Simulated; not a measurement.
# KI (model cell, started as layered BN type): from the cell to its phonons, part 3 of 3

How does KI (model cell, started as layered BN type) vibrate, and is this structure a minimum?

DFT PBEsol, scalar-relativistic, plane waves, PAW; PAW set soft_1.

So far. Step 3 (Tight relaxation): The forces vanish by symmetry and the pressure is 0.004 GPa, within the tolerances set. The cell now holds 53.73 Å³/atom. Step 4 (Modes at Γ): Before it was imposed, the acoustic sum rule was missed by 7.9e-5 eV/Å² and the charge sum rule by 0.0039 e. Small misses are needed for a sound result but don't prove that mesh and cutoff are converged. The lowest optical mode is real, 29.4 cm⁻¹. The relaxed cell has a = 5.975, c = 6.950 Å (conventional setting).

The structure was built from a prototype and need not be the compound's stable phase.

## Step 5: Phonons on a q mesh (continued)

The phonon density of states has structure finer than the step of the table below, so its rows give means over 10 cm⁻¹, whole bins alone (the curve runs from 1 to 137 cm⁻¹). Peaks (cm⁻¹: height): 49.0: 0.183, 101.0: 0.640, 111.0: 0.170.

Tetrahedra on a 12×12×10 mesh, mean over bins of 2 cm-1. Interpolated from a 2×2×2 q mesh. Table of phonon density of states by wavenumber; means over each step:

```tsv
wavenumber (cm⁻¹)	phonon density of states (1/cm⁻¹/cell)
10	0.0325
20	0.0689
30	0.122
40	0.134
50	0.139
60	0.102
70	3.0e-6
80	1.5e-5
90	0.0867
100	0.299
110	0.0931
120	0.106
130	0.0152
```

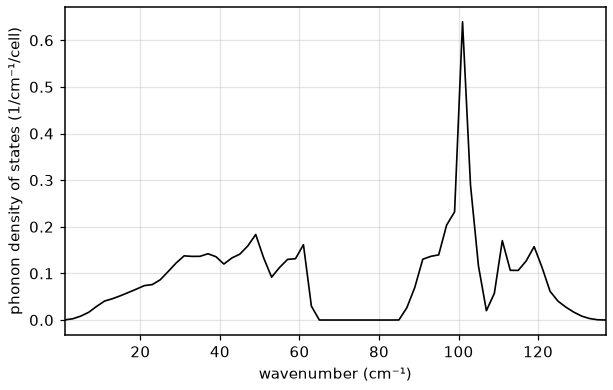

Phonon density of states, plotted against wavenumber.

The partial phonon density of states has structure finer than the step of the table below, so its rows give means over 10 cm⁻¹, whole bins alone (the curve runs from -10 to 151 cm⁻¹). Peaks (cm⁻¹: height): I 48.7: 0.151, 58.8: 0.124, 101.3: 0.0733; K 101.3: 0.328, 118.5: 0.124.

Phonopy on the run's constants, 11x11x9 mesh, Gaussian sigma 2.0 cm-1. Interpolated from a 2×2×2 q mesh. The partial phonon density of states by wavenumber; means over each step; values in 1/cm⁻¹/cell:

```tsv
wavenumber (cm⁻¹)	I	K
0	0.00200	6.1e-4
10	0.0254	0.00748
20	0.0548	0.0148
30	0.0976	0.0228
40	0.114	0.0200
50	0.129	0.0108
60	0.0942	0.00438
70	0.00235	5.8e-5
80	5.2e-5	0.00144
90	0.00833	0.0797
100	0.0491	0.233
110	0.0132	0.0940
120	0.00700	0.0956
130	0.00293	0.0145
140	7.4e-5	2.7e-4
```

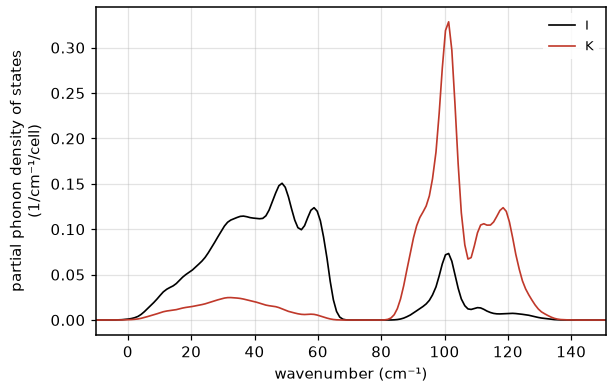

Partial phonon density of states, plotted against wavenumber.

Harmonic thermodynamic functions per atom, from the density of states. Interpolated from a 2×2×2 q mesh. Thermodynamic functions, by row:

```tsv
T (K)	F_vib (meV/atom)	S (J/mol-atom/K)	C_V (J/mol-atom/K)
0	13.42	0	0
50	10.06	15.3	17.25
100	-1.76	29.31	22.44
200	-41.45	45.62	24.27
300	-94.21	55.54	24.64
400	-155.6	62.65	24.77
500	-223.5	68.19	24.83
600	-296.6	72.72	24.86
700	-374	76.55	24.88
800	-455.1	79.87	24.9
900	-539.5	82.81	24.91
1000	-626.7	85.43	24.91
```

Harmonic mean-square displacement, third of the trace. Interpolated from a 2×2×2 q mesh. Mean square displacements, by row:

```tsv
T (K)	K1 U_eq (Å²)	K2 U_eq (Å²)	I3 U_eq (Å²)	I4 U_eq (Å²)
0	0.00585	0.00585	0.00369	0.00369
100	0.02516	0.02516	0.02421	0.02421
300	0.07283	0.07283	0.0718	0.0718
600	0.1451	0.1451	0.1434	0.1434
```

Symmetry leaves 4 wavevectors to solve. The lowest mode among them, the acoustic zeros apart, lies at q = (0, -0.5, 0) and is real, 8.5 cm⁻¹.

## Step 6: Another isotope

An isotope changes the mass and not the force constants, so no new electronic calculation is needed; the shifts show which modes move this element.

The same force constants with the mass of K changed from 39.098 to 40.962 u (phonopy, no LO-TO term). Both lists are sorted by frequency; levels can cross, so a row need not hold one and the same mode. Modes under 3 cm⁻¹ are left out. Isotope shifts, by row, the first 40 of 45 rows:

```tsv
q	rank	natural mass (cm⁻¹)	changed mass (cm⁻¹)
0 0 0	4	29.37	29.23
0 0 0	5	29.37	29.23
0 0 0	6	46.14	45.96
0 0 0	7	100.4	98.61
0 0 0	8	100.4	98.61
0 0 0	9	101.3	99.4
0 0 0	10	101.3	99.4
0 0 0	11	104.2	102.4
0 0 0	12	111.4	109.2
0 0 -0.5	1	21.82	21.71
0 0 -0.5	2	21.82	21.71
0 0 -0.5	3	21.82	21.71
0 0 -0.5	4	21.82	21.71
0 0 -0.5	5	61.63	61.55
0 0 -0.5	6	61.63	61.55
0 0 -0.5	7	101	99.22
0 0 -0.5	8	101	99.22
0 0 -0.5	9	101	99.22
0 0 -0.5	10	101	99.22
0 0 -0.5	11	115.3	112.8
0 0 -0.5	12	115.3	112.8
0 -0.5 0	1	8.54	8.5
0 -0.5 0	2	27.01	26.87
0 -0.5 0	3	35.61	35.45
0 -0.5 0	4	37.02	36.85
0 -0.5 0	5	50.47	50.38
0 -0.5 0	6	59.94	59.93
0 -0.5 0	7	97.82	96.09
0 -0.5 0	8	101.5	99.62
0 -0.5 0	9	106	103.5
0 -0.5 0	10	106.3	104.1
0 -0.5 0	11	106.7	104.7
0 -0.5 0	12	109	106.9
0 -0.5 -0.5	1	27.2	27.07
0 -0.5 -0.5	2	27.2	27.07
0 -0.5 -0.5	3	50.49	50.48
0 -0.5 -0.5	4	50.49	50.48
0 -0.5 -0.5	5	62.94	62.92
0 -0.5 -0.5	6	62.94	62.92
0 -0.5 -0.5	7	90.35	88.3
```

A mode of this element alone would shift by -2.30 %. The highest zone-centre frequency without the field goes from 111.4 to 109.2 cm⁻¹ (-1.9 %). The product of the frequency ratios over all optical modes at Γ is 0.884; the product rule, (m/m′)^(3k/2) (M′/M)^(3/2) with k = 2 such atoms and M the mass of the cell, gives 0.884.

## Step 7: Results

* space group after relaxation (within 0.01 Å): P6_3/mmc
* volume per atom: 53.7 Å³
* gap on the k-mesh: 3.80 eV
* highest optical mode at the zone centre (no LO-TO term): 111 cm⁻¹
* top of the zone-centre spectrum with the field: 138 cm⁻¹
* lowest optical zone-centre mode: 29.4 cm⁻¹
* mean high-frequency dielectric constant: 2.44
* mean static dielectric constant: 4.12
* largest Born charge (third of the trace): 1.06 e
* lowest mode on the q mesh (acoustic modes at Γ apart): 8.5 cm⁻¹
* highest frequency on the path or at a solved wavevector: 138 cm⁻¹
* zero-point energy per atom: 13.4 meV
* heat capacity at 300 K: 24.6 J/(mol atoms K)
* vibrational entropy at 300 K: 55.5 J/(mol atoms K)
* Debye temperature (second moment): 149 K
* imaginary modes on the 2×2×2 q mesh: none

What this shows: The structure is a minimum as far as tested: no mode is imaginary at the 4 irreducible wavevectors of the 2×2×2 mesh, and the softest away from the acoustic zeros lies at 9 cm⁻¹. Without the field, the optical modes at Γ span 29 to 111 cm⁻¹. The highest mode in this list at Γ, 111.4 cm⁻¹, is mostly motion of K (84 % of the kinetic energy). With the macroscopic field of the longitudinal modes the top of the zone-centre spectrum lies at 138 cm⁻¹, against 111 cm⁻¹ without it. Lattice motion raises the mean dielectric constant from 2.444 to 4.119. The strongest infrared line is at 100 cm⁻¹. Averaged over orientations, the strongest Raman line at 532 nm and 300 K is at 29 cm⁻¹. On the path and the mesh, the widest gap between branches runs from 64 to 86 cm⁻¹. The program warns that the interpolation holds no quadrupole term, so branches close to Γ can be off in this crystal. Spin-orbit coupling is left out, which can matter for the heavy elements here. The PAW files were made for PBE and serve the other functionals too. The starting cell was built on a prototype and not taken from a measurement, so the phase need not exist. These are harmonic frequencies at zero temperature: anharmonic shifts, linewidths and thermal expansion are left out.

Run time: 2.3 min on 4 threads of Intel Xeon Platinum 8259CL at 2.50GHz (Skylake/Cascade Lake), shared host (DFPT phonons, PBEsol, KI, 4 atoms, k-mesh 6×6×4, cutoff 420 eV, q-mesh 2×2×2).

[Logs are printed without paths, hosts, clocks, repeated set-up lines and the standing remarks that a program may print on its own settings, such as how far it seeks lower states.]

[Hosts, paths, dates, database ids (printed as entryN), source tags and the programs' standing remarks are cut or masked in the printed files.]
